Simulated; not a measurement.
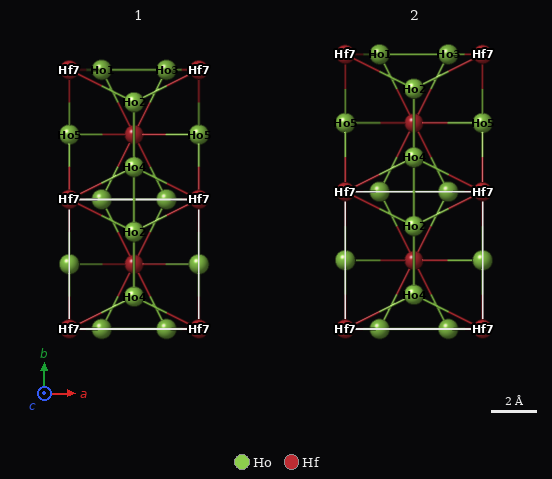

Two geometries of a crystal of Ho₃Hf (a generated structure, set up in Pm-3n) (coarse preliminary run), drawn at one scale. One is the start of a relaxation, the other its converged end. A ball-and-stick model of the cell of the calculation, repeated 1 × 2 × 1 with one cell outlined, seen along the c axis.

All numbers below come from DFT PBE, scalar-relativistic, plane waves, PAW; 4f electrons in the core of a trivalent norm-conserving potential. Settings: plane-wave cutoff 690 eV; k-point mesh 4 × 4 × 4; occupations gaussian; smearing width 0.1 eV; no spin polarisation; cell and atoms relaxed; force threshold 0.04 eV/Å; at most 70 steps.

Q: Which one is relaxed?

A: Structure 2 is the relaxed one. The atoms keep their places relative to the cell (all moves are under 0.005 Å). Cell: a = b = c 5.774 → 6.119 Å (+6.0 %). Volume +19.0 %. Near-neighbour distances that change, for instance: Ho–Ho 3.536 → 3.747 Å, Hf–Ho 3.228 → 3.420 Å, Ho–Ho 2.887 → 3.059 Å. The space group stays Pm-3n (No. 223). The energy falls by 138 meV per atom in 2 accepted moves (3 points after the start). All forces vanish by symmetry, so only the cell relaxes. The pressure goes from 10.27 to 0.30 GPa. At 1 point the geometry stayed and the basis and grid were re-selected for the new cell (energy shift of 1.7 meV per atom at most each time). Cost: 3.3 min on 1 thread of Intel(R) Xeon(R) Processor @ 2.50GHz (Skylake/Cascade Lake), with other jobs on the host, peak memory 0.73 GiB.
